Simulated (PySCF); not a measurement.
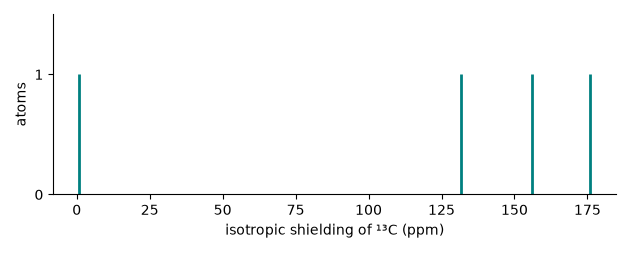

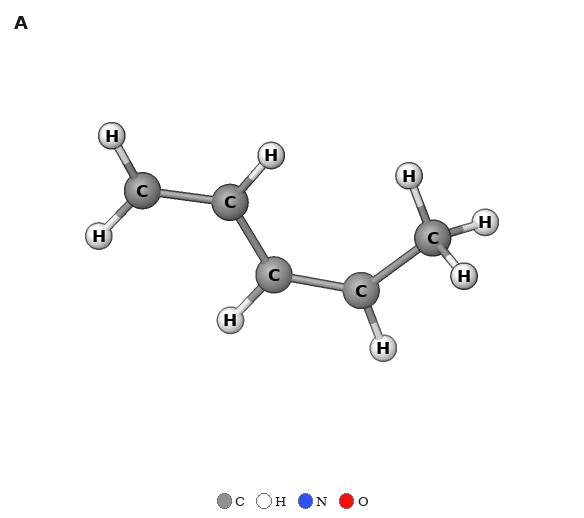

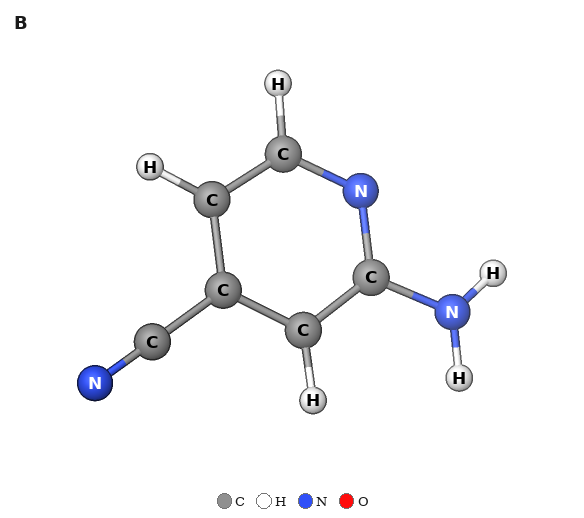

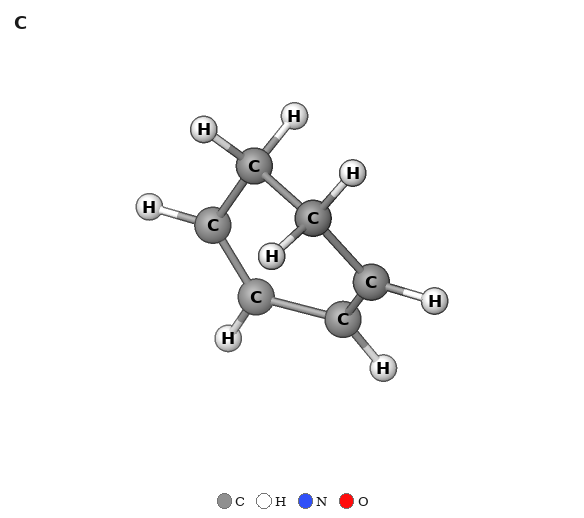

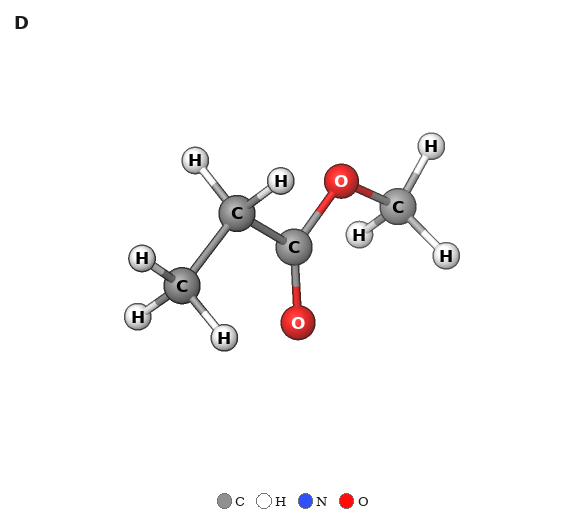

The sticks are computed shieldings of one of the molecules, for one fixed geometry (PBE0-D3(BJ)/def2-TZVP) with near-equal lines merged to their mean. Low shielding means a high chemical shift. Method: GIAO PBE0/pcSseg-2 NMR shielding, non-relativistic, gas phase (PySCF 2.14.0).

**Which molecule gives this pattern?**

D, `CCC(=O)OC`. Its 4 C atoms give lines at 0.7, 131.6, 156.1, 176.0 ppm.

Time and hardware: 4 timed runs behind this (PBE0/pcSseg-2 NMR shielding; inputs of 13 to 14 atoms) took 24 to 38 s of wall time each, on 2 threads of various AMD EPYC and Intel Xeon processors. The hosts were shared with other jobs.
